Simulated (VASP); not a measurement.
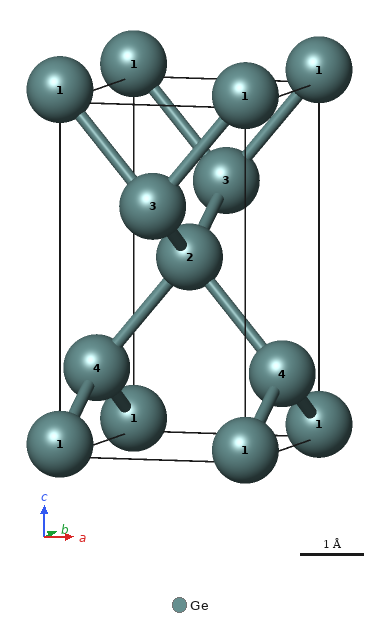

Figure 1. The structure (ball-and-stick view of the cell of the calculation, set on other vectors, seen slightly off an axis; atoms are numbered from 1 in the order of the input).

# Potential calculation of Ge (part 1 of 2)

- system: Ge (Imma, 4 atoms in the cell)
- method: Kohn-Sham DFT of a periodic cell, LDA, VASP PAW LDA potentials, recommended, no spin polarisation (VASP 6.6.1)

The structure was built on a prototype by a generator; it need not be a known phase.

**INCAR**
```
PREC = Accurate ; ENCUT = 220
EDIFF = 1E-6 ; ISMEAR = 0
SIGMA = 0.02 ; LREAL = False
LASPH = True ; NELM = 60
ALGO = Fast ; ISIF = 2
LWAVE = False ; LCHARG = True
LVHAR = True
```

**KPOINTS**
```
regular mesh
0
Gamma
  3 3 3
```

**POSCAR**
```
Ge                                      
1.0
    4.0130628506      0.0000000000      0.0000000000
    0.0000000000      5.6753279100      0.0000000000
    0.0000000000      0.0000000000      3.0850291291
  Ge            
     4
Direct
     0.0000000000000000    0.9646127266020930    0.0000000000000000
     0.5000000000000000    0.4646127266020931    0.5000000000000000
     0.0000000000000000    0.2853872733979069    0.5000000000000000
     0.5000000000000000    0.7853872733979070    0.0000000000000000
```

Machine: 1 thread of Intel Xeon (Emerald Rapids), 64 GiB of memory available, shared host.

Launch command:
```bash
cat potpaw_LDA.64/Ge_d/POTCAR > POTCAR
mpirun -np 1 vasp_std > vasp.out
```

**OSZICAR**
```
N       E                     dE             d eps       ncg     rms          rms(c)
DAV:   1     0.336408930882E+03    0.33641E+03   -0.19139E+04   568   0.244E+03
DAV:   2     0.209353760182E+02   -0.31547E+03   -0.31132E+03   536   0.476E+02
DAV:   3    -0.163158316241E+02   -0.37251E+02   -0.37070E+02   602   0.128E+02
DAV:   4    -0.171481850569E+02   -0.83235E+00   -0.83153E+00   580   0.215E+01
DAV:   5    -0.171558941693E+02   -0.77091E-02   -0.77080E-02   588   0.200E+00    0.617E+00
RMM:   6    -0.167257725858E+02    0.43012E+00   -0.36675E-01   640   0.602E+00    0.330E+00
RMM:   7    -0.165868904972E+02    0.13888E+00   -0.33416E-01   640   0.538E+00    0.273E-01
RMM:   8    -0.165848755078E+02    0.20150E-02   -0.32397E-02   640   0.126E+00    0.155E-01
RMM:   9    -0.165852797741E+02   -0.40427E-03   -0.44115E-03   660   0.420E-01    0.160E-01
RMM:  10    -0.165854079723E+02   -0.12820E-03   -0.71638E-04   695   0.169E-01    0.674E-02
RMM:  11    -0.165853748031E+02    0.33169E-04   -0.20884E-04   668   0.109E-01    0.536E-02
RMM:  12    -0.165853648685E+02    0.99346E-05   -0.62430E-05   673   0.465E-02    0.155E-02
RMM:  13    -0.165853642970E+02    0.57155E-06   -0.12136E-05   556   0.205E-02    0.459E-03
RMM:  14    -0.165853644032E+02   -0.10625E-06   -0.33923E-06   437   0.975E-03
   1 F= -.16585364E+02 E0= -.16584497E+02  d E =-.173547E-02
```

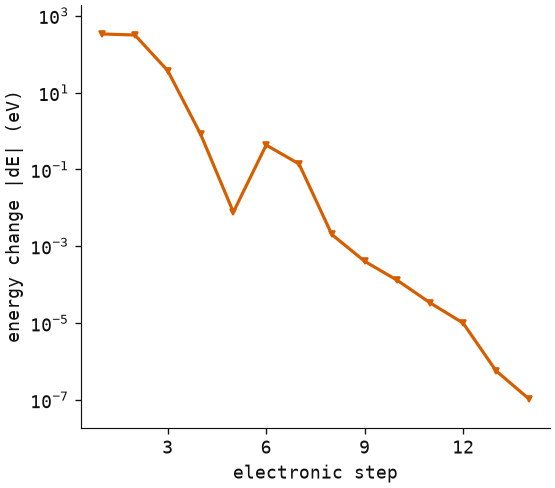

Figure 2. Convergence of the self-consistent field: energy change |dE| against the electronic step. It takes 14 electronic steps. The density is held fixed in the first few steps, and dE rises again when its update begins.

**Parts of OUTCAR**
```
PREC = Accurate
   ENCUT = 220
   EDIFF = 1E-6
   ISMEAR = 0
   LREAL = False
   LASPH = True
   NELM = 60
   ISIF = 2

 ion  position               nearest neighbor table
   1  0.000  0.965  0.000-   4 2.25   4 2.25   3 2.39   3 2.39
   2  0.500  0.465  0.500-   3 2.25   3 2.25   4 2.39   4 2.39
   3  0.000  0.285  0.500-   2 2.25   2 2.25   1 2.39   1 2.39
   4  0.500  0.785  0.000-   1 2.25   1 2.25   2 2.39   2 2.39

  LATTYP: Found a simple orthorhombic cell.
 ALAT       =     3.0850291291
 B/A-ratio  =     1.3008184632
 C/A-ratio  =     1.8396351128

  Lattice vectors:

 A1 = (   0.0000000000,   0.0000000000,   3.0850291291)
 A2 = (   4.0130628506,   0.0000000000,   0.0000000000)
 A3 = (   0.0000000000,   5.6753279100,   0.0000000000)

Analysis of symmetry for initial positions (statically):
=====================================================================
 Subroutine PRICEL returns following result:

  LATTYP: Found a body centered orthorhombic cell.
 ALAT       =     3.0850291291
 B/A-ratio  =     1.3008184632
 C/A-ratio  =     1.8396351128

  Lattice vectors:

 A1 = (  -2.0065314253,  -2.8376639550,  -1.5425145646)
 A2 = (   2.0065314253,  -2.8376639550,   1.5425145646)
 A3 = (  -2.0065314253,   2.8376639550,   1.5425145646)

   2 primitive cells build up your supercell.

 Routine SETGRP: Setting up the symmetry group for a
 simple orthorhombic supercell.

 Subroutine GETGRP returns: Found  8 space group operations
 (whereof  4 operations were pure point group operations)
 out of a pool of  8 trial point group operations.

The static configuration has the point symmetry C_2v.
 The point group associated with its full space group is D_2h.

Analysis of symmetry for dynamics (positions and initial velocities):
=====================================================================
 Subroutine PRICEL returns following result:

  LATTYP: Found a body centered orthorhombic cell.
 ALAT       =     3.0850291291
 B/A-ratio  =     1.3008184632
 C/A-ratio  =     1.8396351128

  Lattice vectors:

 A1 = (  -2.0065314253,  -2.8376639550,  -1.5425145646)
 A2 = (   2.0065314253,  -2.8376639550,   1.5425145646)
 A3 = (  -2.0065314253,   2.8376639550,   1.5425145646)

   2 primitive cells build up your supercell.

 Routine SETGRP: Setting up the symmetry group for a
 simple orthorhombic supercell.

 Subroutine GETGRP returns: Found  8 space group operations
 (whereof  4 operations were pure point group operations)
 out of a pool of  8 trial point group operations.

The dynamic configuration has the point symmetry C_2v.
 The point group associated with its full space group is D_2h.

 Subroutine INISYM returns: Found  8 space group operations
 (whereof  4 operations are pure point group operations),
 and found     2 'primitive' translations

----------------------------------------------------------------------------------------

                                     Primitive cell

  volume of cell :      35.1315

  direct lattice vectors                    reciprocal lattice vectors
    -2.006531425 -2.837663955 -1.542514565    -0.249186229 -0.176201273  0.000000000
     2.006531425 -2.837663955  1.542514565     0.000000000 -0.176201273  0.324146048
    -2.006531425  2.837663955  1.542514565    -0.249186229  0.000000000  0.324146048

  length of vectors
     3.802348783  3.802348783  3.802348783     0.305189556  0.368941118  0.408857478

  position of ions in fractional coordinates (direct lattice)
     0.035387273  0.035387273  0.000000000
     0.714612727  0.214612727  0.500000000

  ion indices of the primitive-cell ions
   primitive index   ion index
                 1           1
                 2           4

----------------------------------------------------------------------------------------

 KPOINTS: regular mesh

Automatic generation of k-mesh.
 Grid dimensions read from file:
 generate k-points for:    3    3    3

 Generating k-lattice:

  Cartesian coordinates                     Fractional coordinates (reciprocal lattice)
     0.083062076  0.000000000  0.000000000     0.333333333  0.000000000  0.000000000
     0.000000000  0.058733758  0.000000000     0.000000000  0.333333333  0.000000000
     0.000000000  0.000000000  0.108048683     0.000000000  0.000000000  0.333333333

  Length of vectors
     0.083062076  0.058733758  0.108048683

  Shift w.r.t. Gamma in fractional coordinates (k-lattice)
     0.000000000  0.000000000  0.000000000

 Subroutine IBZKPT returns following result:
 ===========================================

 Found      8 irreducible k-points:

 Following reciprocal coordinates:
            Coordinates               Weight
  0.000000  0.000000  0.000000      1.000000
  0.333333  0.000000  0.000000      2.000000
  0.000000  0.333333  0.000000      2.000000
  0.333333  0.333333  0.000000      4.000000
  0.000000  0.000000  0.333333      2.000000
  0.333333  0.000000  0.333333      4.000000
  0.000000  0.333333  0.333333      4.000000
  0.333333  0.333333  0.333333      8.000000
   k-points           NKPTS =      8   k-points in BZ     NKDIM =      8   number of bands    NBANDS=     33
   number of dos      NEDOS =    301   number of ions     NIONS =      4
   total plane-waves  NPLWV =   8960
   dimension x,y,z NGX =    20 NGY =   28 NGZ =   16
   dimension x,y,z NGXF=    40 NGYF=   56 NGZF=   32
   ions per type =               4
   NGX,Y,Z   is equivalent  to a cutoff of   8.29,  8.20,  8.62 a.u.
   NGXF,Y,Z  is equivalent  to a cutoff of  16.57, 16.40, 17.24 a.u.
 SYSTEM =  unknown system
   PREC   = accura    normal or accurate (medium, high low for compatibility)
   ISTART =      0    job   : 0-new  1-cont  2-samecut
   ICHARG =      2    charge: 1-file 2-atom 10-const
   ISPIN  =      1    spin polarized calculation?
   LNONCOLLINEAR =      F non collinear calculations
   LSORBIT =      F    spin-orbit coupling
   LASPH  =      T    aspherical Exc in radial PAW
   ENCUT  =  220.0 eV  16.17 Ry    4.02 a.u.   4.85  6.86  3.73*2*pi/ulx,y,z
   NELM   =     60;   NELMIN=  2; NELMDL= -5     # of ELM steps
   EDIFF  = 0.1E-05   stopping-criterion for ELM
   LREAL  =      F    real-space projection
   EDIFFG = 0.1E-04   stopping-criterion for IOM
   NSW    =      0    number of steps for IOM
   IBRION =     -1    ionic relax: 0-MD 1-quasi-New 2-CG
   NFREE  =      0    steps in history (QN), initial steepest desc. (CG)
   ISIF   =      2    stress and relaxation
   ISYM   =      2    0-nonsym 1-usesym 2-fastsym
   POTIM  = 0.5000    time-step for ionic-motion
   TEBEG  =    0.0;   TEEND  =   0.0 temperature during run
   PSTRESS=    0.0 pullay stress
   NELECT =      56.0000    total number of electrons
   NUPDOWN=      -1.0000    fix difference up-down
   EMIN   =  10.00;   EMAX   =-10.00  energy-range for DOS
   EFERMI =   0.00;   METHOD = LEGACY
   ISMEAR =     0;   SIGMA  =   0.02  broadening in eV -4-tet -1-fermi 0-gaus
   EFERMI_NEDOS =   21; number of points for ismear=-14 and -15
   IALGO  =     68    algorithm
   IMIX   =      4    mixing-type and parameters
     AMIX     =   0.40;   BMIX     =  1.00
     AMIX_MAG =   1.60;   BMIX_MAG =  1.00
  volume/ion in A,a.u.               =      17.57       118.54
  Fermi-wavevector in a.u.,A,eV,Ry     =   1.517850  2.868320 31.346024  2.303868
  Thomas-Fermi vector in A             =   2.627050
   LORBIT       =      0    0 simple, 1 ext, 2 COOP (PROOUT), +10 PAW based schemes
   GGA     = CA    functional components
   LHFCALC =     F    Hartree Fock is set to
   AEXX    =    0.0000 exact exchange contribution
   IVDW    =     0    specifies the selected vdW correction
   LEPSILON=     F    determine dielectric tensor
   LRPA    =     F    only Hartree local field effects (RPA)
 non-spin polarized calculation
 RMM-DIIS sequential band-by-band and
 Gauss-broadening in eV      SIGMA  =   0.02
  energy-cutoff  :      220.00
  volume of cell :       70.26
 maximum number of plane-waves:       527
 NGX is ok and might be reduce to    20
   NGX =  9   NGY = 13   NGZ =  7

 number of electron      55.9999925 magnetization

 Free energy of the ion-electron system (eV)
  ---------------------------------------------------
  ext. energy  EPLUGINS =         0.00000000
  ---------------------------------------------------
  free energy    TOTEN  =       -16.58536440 eV

  energy without entropy =      -16.58362893  energy(sigma->0) =      -16.58449667

 E-fermi :   7.9008     XC(G=0): -11.6541     alpha+bet :-13.3085

 val. band max:        7.8927258931   @ k =   0.0000   0.3333   0.3333
 cond. band min:       7.9253146372   @ k =   0.0000   0.3333   0.0000
 fundamental gap:      0.0325887441
 Fermi energy:         7.9007983890
```

The VASP run behind this (4 atoms in its input) took 4.2 s on one MPI rank of Intel Xeon Platinum 8559C (Emerald Rapids). The machine was shared, so the time is rough.
